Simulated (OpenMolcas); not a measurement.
# C8H18S (tert-butyl sulfide), step by step

Wanted: the energy (HF/ANO-RCC-VDZ), then the energy (CASSCF(10,10)/ANO-RCC-VDZ), then a single-point energy (CASPT2(10,10)/ANO-RCC-VDZ) of C8H18S (tert-butyl sulfide). 

Program for the calculation: OpenMolcas 26.06.

**1. The structure to begin with**

The species is C8H18S (27 atoms), meant as a singlet with charge 0. SMILES: `CC(C)(C)SC(C)(C)C`. The coordinates come from a GFN2-xTB relaxation. This is one conformer, not always the lowest.

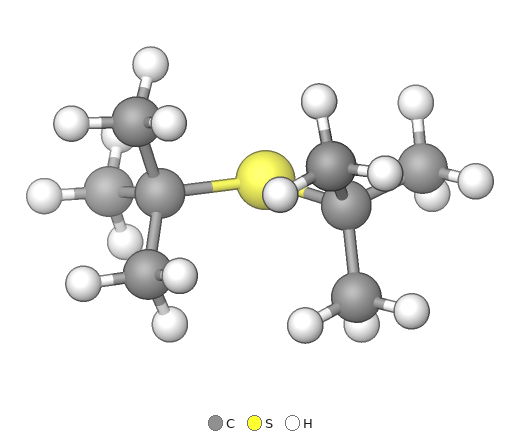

Viewed from a chosen angle; carbon grey, sulfur yellow, hydrogen white.

**2. A single-point energy at HF/ANO-RCC-VDZ (DKH2, RICD fitting) (run 1)**

The input, step1.input:

```
* C8H18S Hartree-Fock

&GATEWAY
  Coord
  27
  bohr
  C     -0.96971296    -1.55320370    -5.19854208
  C     -1.46729675    -0.80523120    -2.45263774
  C     -3.54847103     1.18206149    -2.35354050
  C     -2.15258703    -3.13768236    -0.92082575
  S      1.61783233     0.59615190    -1.48090277
  C      1.95509175     0.98424495     2.00532067
  C     -0.34725607     2.21273701     3.20845260
  C      4.22684491     2.75816866     2.21489130
  C      2.58125250    -1.53931421     3.24184406
  H     -2.67604117    -2.33779909    -6.03829858
  H     -0.38828203     0.08745653    -6.29176754
  H      0.52691234    -2.95776154    -5.30105972
  H     -2.94188784     2.89124318    -3.32058895
  H     -5.23514608     0.46481593    -3.29139268
  H     -4.04758549     1.66524556    -0.42233489
  H     -2.66791534    -2.65272194     1.00803661
  H     -3.76973906    -4.07043228    -1.78994859
  H     -0.58322617    -4.46440238    -0.88446742
  H     -1.95977827     0.93951514     3.23129939
  H      0.08898720     2.71230501     5.15815864
  H     -0.85993877     3.92868392     2.20007585
  H      5.86217610     1.93789524     1.27836193
  H      3.81352401     4.56334844     1.32449014
  H      4.68984671     3.08286141     4.19296212
  H      0.96695396    -2.80662124     3.24475424
  H      4.12859805    -2.45224090     2.24342616
  H      3.15682529    -1.22932354     5.19423351
  Basis=ANO-RCC-VDZ
  Group=NoSym
  RICD

&SEWARD

&SCF
  PrOrbitals=0
```

Started as:

```bash
$ export MOLCAS_MEM=1860
$ pymolcas step1.input > step1.log
```

Standard output:

```text
--- Start Module: gateway ---
[...]
--- Stop Module: gateway /rc=_RC_ALL_IS_WELL_ ---
--- Start Module: seward ---
[...]
      Basis functions          121
--- Stop Module: seward /rc=_RC_ALL_IS_WELL_ ---
[...]
--- Start Module: scf ---
[...]
       Convergence after  10 Iterations
[...]
::    Total SCF energy                               -712.0560503482
[...]
      Total spin, S                                     0.0000000000
[...]
      Total electronic charge=   82.000000
      Total            charge=   -0.000000
[...]
      Dipole Moment (debye):
      Origin of the operator (angstrom)=    0.1925    0.0709   -0.1762
                   X= -1.4842E+00               Y= -5.4689E-01               Z=  1.3561E+00           Total=  2.0835E+00
      Quadrupole Moment (debye*angstrom):
[...]
--- Stop Module: scf /rc=_RC_ALL_IS_WELL_ ---
[...]
```

Run time: 8.7 s. Hardware: 1 thread of Arm Neoverse V1, shared host; peak memory 0.083 GiB.

**3. A single-point energy at CASSCF(10,10)/ANO-RCC-VDZ (DKH2, RICD fitting) (run 2)**

The input, step2.input:

```
>>> EXPORT MOLCAS_PRINT=2
&GATEWAY
Coord
27
bohr
C     -0.96971296    -1.55320370    -5.19854208
C     -1.46729675    -0.80523120    -2.45263774
C     -3.54847103     1.18206149    -2.35354050
C     -2.15258703    -3.13768236    -0.92082575
S      1.61783233     0.59615190    -1.48090277
C      1.95509175     0.98424495     2.00532067
C     -0.34725607     2.21273701     3.20845260
C      4.22684491     2.75816866     2.21489130
C      2.58125250    -1.53931421     3.24184406
H     -2.67604117    -2.33779909    -6.03829858
H     -0.38828203     0.08745653    -6.29176754
H      0.52691234    -2.95776154    -5.30105972
H     -2.94188784     2.89124318    -3.32058895
H     -5.23514608     0.46481593    -3.29139268
H     -4.04758549     1.66524556    -0.42233489
H     -2.66791534    -2.65272194     1.00803661
H     -3.76973906    -4.07043228    -1.78994859
H     -0.58322617    -4.46440238    -0.88446742
H     -1.95977827     0.93951514     3.23129939
H      0.08898720     2.71230501     5.15815864
H     -0.85993877     3.92868392     2.20007585
H      5.86217610     1.93789524     1.27836193
H      3.81352401     4.56334844     1.32449014
H      4.68984671     3.08286141     4.19296212
H      0.96695396    -2.80662124     3.24475424
H      4.12859805    -2.45224090     2.24342616
H      3.15682529    -1.22932354     5.19423351
Basis = ANO-RCC-VDZ
Group = NoSym
RICD
&SEWARD
&RASSCF
FileOrb = $CurrDir/step1.ScfOrb
Spin = 1
Nactel = 10 0 0
Inactive = 36
Ras2 = 10
OrbListing = Nothing
OrbAppear = Compact
```

Started as:

```bash
$ export MOLCAS_MEM=1860
$ pymolcas step2.input > step2.log
```

Standard output:

```text
--- Start Module: gateway ---
[...]
--- Stop Module: gateway /rc=_RC_ALL_IS_WELL_ ---
--- Start Module: seward ---
[...]
      Basis functions          121
--- Stop Module: seward /rc=_RC_ALL_IS_WELL_ ---
[...]
--- Start Module: rasscf ---
[...]
      Number of active orbitals                 10
[...]
      Spin quantum number                      0.0
[...]
      Active orbitals                           10
[...]
      Number of CSFs                         19404
[...]
      Number of root(s) required                 1
[...]
      Convergence after 26 iterations
[...]
      printout of CI-coefficients larger than  0.05 for root  1
      energy=    -712.136097
      conf/sym  1111111111     Coeff  Weight
             1  2222200000   0.97321 0.94713
           116  2220200002  -0.05669 0.00321
           128  22ud20u00d  -0.08552 0.00731
           164  2202202000  -0.06128 0.00376
           176  2202200002  -0.06539 0.00428
           216  2022200020  -0.08066 0.00651
      Natural orbitals and occupation numbers for root  1
      sym 1:   1.990239   1.980922   1.964646   1.968566   1.987475   0.008809   0.032876   0.011630   0.019060   0.035777
      ************************************************************************************************************************
      *                                                    Final results                                                     *
[...]
::    RASSCF root number  1 Total energy:   -712.13609680
[...]
      Total electronic charge=   82.000000
      Total            charge=   -0.000000
[...]
      Dipole Moment (debye):
      Origin of the operator (angstrom)=    0.1925    0.0709   -0.1762
                   X= -1.4468E+00               Y= -5.4675E-01               Z=  1.3502E+00           Total=  2.0531E+00
      Quadrupole Moment (debye*angstrom):
[...]
```

Wall time 25 s (1 thread of Arm Neoverse V1, shared host); peak memory 0.083 GiB.

**4. The energy at CASPT2(10,10)/ANO-RCC-VDZ (DKH2, RICD fitting, ipea shift 0.25 Eh, pt2 variant SS) (run 3)**

The input, step3.inp:

```
>>> EXPORT MOLCAS_PRINT=2

&GATEWAY
  COORD
  27
  bohr
  C     -0.96971296    -1.55320370    -5.19854208
  C     -1.46729675    -0.80523120    -2.45263774
  C     -3.54847103     1.18206149    -2.35354050
  C     -2.15258703    -3.13768236    -0.92082575
  S      1.61783233     0.59615190    -1.48090277
  C      1.95509175     0.98424495     2.00532067
  C     -0.34725607     2.21273701     3.20845260
  C      4.22684491     2.75816866     2.21489130
  C      2.58125250    -1.53931421     3.24184406
  H     -2.67604117    -2.33779909    -6.03829858
  H     -0.38828203     0.08745653    -6.29176754
  H      0.52691234    -2.95776154    -5.30105972
  H     -2.94188784     2.89124318    -3.32058895
  H     -5.23514608     0.46481593    -3.29139268
  H     -4.04758549     1.66524556    -0.42233489
  H     -2.66791534    -2.65272194     1.00803661
  H     -3.76973906    -4.07043228    -1.78994859
  H     -0.58322617    -4.46440238    -0.88446742
  H     -1.95977827     0.93951514     3.23129939
  H      0.08898720     2.71230501     5.15815864
  H     -0.85993877     3.92868392     2.20007585
  H      5.86217610     1.93789524     1.27836193
  H      3.81352401     4.56334844     1.32449014
  H      4.68984671     3.08286141     4.19296212
  H      0.96695396    -2.80662124     3.24475424
  H      4.12859805    -2.45224090     2.24342616
  H      3.15682529    -1.22932354     5.19423351
  BASIS = ANO-RCC-VDZ
  GROUP = NoSym
  RICD

&SEWARD

&RASSCF
  FILEORB = $CurrDir/step2.RasOrb
  SPIN = 1
  NACTEL = 10 0 0
  INACTIVE = 36
  RAS2 = 10
  ORBLISTING = Nothing
  ORBAPPEAR = Compact

&CASPT2
  IMAGINARY = 0.2
```

Started as:

```bash
$ export MOLCAS_MEM=1860
$ pymolcas step3.inp > step3.log
```

Standard output:

```text
[...]
      Basis functions          121
[...]
--- Start Module: rasscf ---
[...]
      Number of active orbitals                 10
[...]
      Spin quantum number                      0.0
[...]
      Active orbitals                           10
[...]
      Number of CSFs                         19404
[...]
      Number of root(s) required                 1
[...]
      Convergence after  6 iterations
[...]
      printout of CI-coefficients larger than  0.05 for root  1
      energy=    -712.136097
      conf/sym  1111111111     Coeff  Weight
             1  2222200000   0.97321 0.94713
           116  2220200002  -0.05669 0.00321
           128  22ud20u00d  -0.08552 0.00731
           164  2202202000  -0.06129 0.00376
           176  2202200002  -0.06540 0.00428
           216  2022200020  -0.08066 0.00651
      Natural orbitals and occupation numbers for root  1
      sym 1:   1.990238   1.980924   1.964645   1.968564   1.987475   0.008809   0.032878   0.011631   0.019058   0.035779
      ************************************************************************************************************************
      *                                                    Final results                                                     *
[...]
::    RASSCF root number  1 Total energy:   -712.13609679
[...]
      Total electronic charge=   82.000000
      Total            charge=   -0.000000
[...]
      Dipole Moment (debye):
      Origin of the operator (angstrom)=    0.1925    0.0709   -0.1762
                   X= -1.4469E+00               Y= -5.4682E-01               Z=  1.3503E+00           Total=  2.0532E+00
      Quadrupole Moment (debye*angstrom):
[...]
      E2 (Variational):          -0.7257527827
      Total energy:            -712.8618495726
[...]
      Reference weight:           0.78493
[...]
::    CASPT2 Root  1     Total energy:   -712.86184957
[...]
```

Wall time 29 s (1 thread of Arm Neoverse V1, shared host); peak memory 0.083 GiB.

**5. What came out**

```
                                                        quantity          value
                             run 1, HF/ANO-RCC-VDZ: total energy  -712.05605 Eh
                            run 1, HF/ANO-RCC-VDZ: dipole moment         2.08 D
                              run 1, HF/ANO-RCC-VDZ: HOMO energy       -8.96 eV
                              run 1, HF/ANO-RCC-VDZ: LUMO energy        2.45 eV
                            run 1, HF/ANO-RCC-VDZ: HOMO–LUMO gap       11.41 eV
                  run 2, CASSCF(10,10)/ANO-RCC-VDZ: total energy  -712.13610 Eh
run 2, CASSCF(10,10)/ANO-RCC-VDZ: dipole moment (CASSCF density)         2.05 D
                  run 3, CASPT2(10,10)/ANO-RCC-VDZ: total energy  -712.86185 Eh
run 3, CASPT2(10,10)/ANO-RCC-VDZ: dipole moment (CASSCF density)         2.05 D
```
